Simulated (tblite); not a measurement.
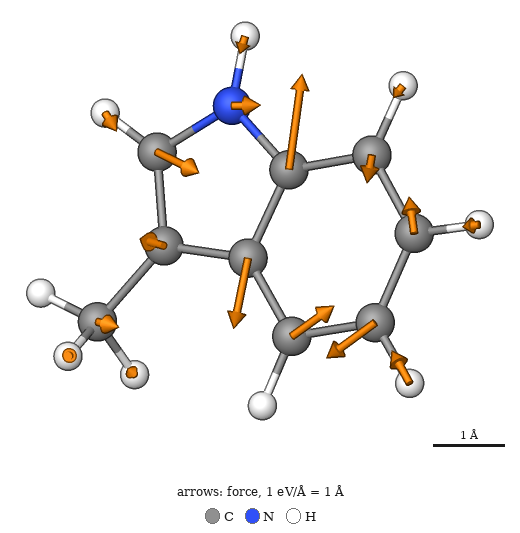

Starting geometry of C₉H₉N with the computed forces as orange arrows. Style: ball-and-stick. Shown at a tilt.

Method: tblite, GFN2-xTB geometry optimisation, gas phase. 

Question: What follows when this structure is relaxed?

Answer: It isn't relaxed: the largest force vector, on a C atom, is 1.39 eV/Å. The final displacements follow the starting forces only in part (cosine between the two patterns 0.59). An H atom moves most after the best rigid fit: 0.050 Å. Largest moves by element: H 0.050 Å, C 0.041 Å, N 0.022 Å. Near-neighbour distances that change, for instance: C–C 1.393 → 1.416 Å, C–C 1.399 → 1.376 Å, C–N 1.385 → 1.364 Å, C–H 1.099 → 1.080 Å. Bond angles that change, for instance: C–C–H 131.9° → 129.2°, C–C–N 108.2° → 110.3°. After 16 geometry steps the energy has fallen by 7.85 kJ/mol.

Run time: the GFN2-xTB geometry optimisation behind this (19 atoms in its input) needed 0.13 s of wall time on one thread of Intel Xeon Platinum 8375C, with a peak memory of 0.18 GiB. The host was shared with other jobs, which can slow a run.
